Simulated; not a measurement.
# 1T-NiS2 4 layers, AA: dipole of the cell against applied field, fitted and tested on a withheld row

System: 1T-NiS2 4 layers, AA, 8 S and 4 Ni in the cell. Cell as run: a = 3.355, b = 3.355, c = 33.700 Å, angles 90.0, 90.0, 120.0°, 12 atoms. From the study “4-layer 1T-NiS2 (AA) in a perpendicular field”.

Method: plane-wave DFT, PBE-D3(BJ), built-in PAW (set soft_1); response to a field along the normal, atoms held; PAW set soft_1. The program's warnings: xc potential rough in thin density. There is no gap over 0.03 eV, with or without the field. The main runs have no spin polarisation; a magnetic state could lie lower and would change these results.

Results; the value marked ? is withheld:

```tsv
applied field (V/Å)	dipole of the cell (e·Å)
-0.1	-0.0958
0	0.0000
0.1	0.0958
0.2	?
0.3	0.2874
```

What dipole of the cell should the row at applied field = 0.2 V/Å hold? Fit a suitable law to the other rows.

**Law.** In a weak field the induced dipole is proportional to the field, so the points should lie on a straight line whose intercept is the permanent dipole. In symbols, p = c0 + c1 F, with dipole of the cell in e·Å.

**Fit.** Least squares on 4 rows: the means are 0.075 for F and 0.07185 for the value; the sums about the means are Sxx = 0.0875 and Sxy = 0.083825. So c1 = Sxy/Sxx = 0.958 and c0 = 0.07185 − c1 × 0.075 = 0.

```tsv
applied field (V/Å)	computed	fit	computed − fit
-0.1	-0.0958	-0.09580	0.00000
0	0.0000	0.00000	0.00000
0.1	0.0958	0.09580	0.00000
0.3	0.2874	0.28740	0.00000
```

The slope, 0.958 e Å²/V, is the response of the cell; times 14.40 eV Å it is a polarisability volume α of 13.8 Å³. Over the cell's area of 9.749 Å², 4πα/A = 17.8 Å, which in a slab model is d (1 − 1/ε).

**Prediction.** At applied field = 0.2 V/Å the law predicts 0.19160 e·Å. The computed value is 0.1916 e·Å, within one unit of its last digit of the prediction. The row lies between fitted rows, so this is an interpolation. The miss is of the size of the rounding of the printed values.

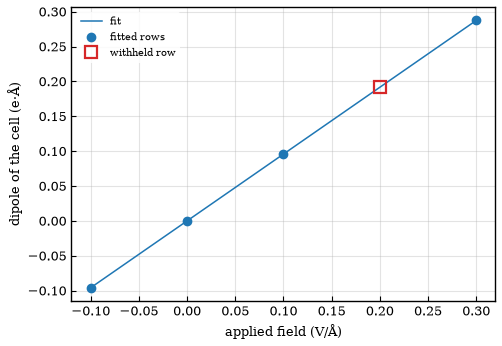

The rows, the fitted law and the withheld row.

Wall times in the study that this comes from, which may hold more runs than are used here (PBE-D3(BJ), NiS2, 12 atoms, k-mesh 18×18×1, cutoff 420 eV), all on 4 threads of Intel Xeon Platinum 8375C at 2.90GHz (Ice Lake), shared host:

| run | runs | wall time |
| --- | --- | --- |
| SCF, bands and DOS | 1 | 41 s |
| SCF and bands | 4 | 38 s each |

[Logs are printed without paths, hosts, clocks, repeated set-up lines and the standing remarks that a program may print on its own settings, such as how far it seeks lower states.]

[Hosts, paths, dates, database ids (printed as entryN), source tags and the programs' standing remarks are cut or masked in the printed files.]

[Maps of the electrostatic potential energy from the program leave out the sawtooth potential of an applied field or a dipole correction, so their vacuum need not be flat; planar profiles and work functions include it.]
